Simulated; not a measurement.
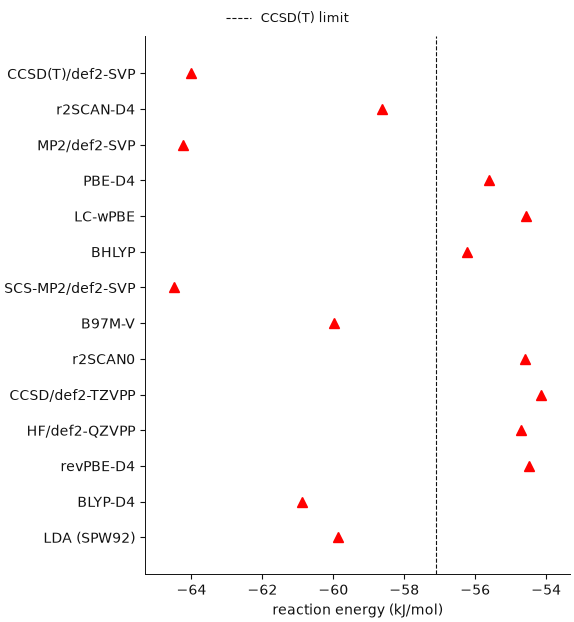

Electronic reaction energy of C₂H₇In (C[CH2][InH2]) + CH₅N (CN) → CH₆InN (C[NH][InH2]) + C₂H₆ (CC) (SMILES in brackets) at several levels (functionals in def2-TZVPP unless a basis is named), isolated molecules at PBE0-D4 triple-zeta geometries, minima by their frequencies, no zero-point or thermal terms. The line is frozen-core CCSD(T) at the basis limit (MP2 extrapolated from triple and quadruple zeta, plus CCSD(T) less MP2 in a smaller set). No dispersion term is added to LC-wPBE, BHLYP and r2SCAN0. The distance of CCSD(T)/def2-SVP, MP2/def2-SVP, SCS-MP2/def2-SVP and CCSD/def2-TZVPP to the limit includes basis error. Core potentials past Kr.

**What do zero-point energy and temperature add?**

Zero-point change 0.9 kJ/mol; at 298.15 K and 1 bar the CCSD(T) limit plus thermal terms gives an enthalpy of reaction of −56.8 and a free energy of −49.8 kJ/mol (harmonic PBE0-D4 modes, ideal gas).

**Which level comes closest to the line (CCSD(T) limit), and which misses most?**

Closest BHLYP (−56.2 kJ/mol), against −57.1 kJ/mol; farthest SCS-MP2/def2-SVP (−64.5 kJ/mol).

Known limits of this run: outer-core shells are correlated without core-valence functions, which makes the correlated values less sure; spin-orbit coupling is left out, and with In it can shift these values.
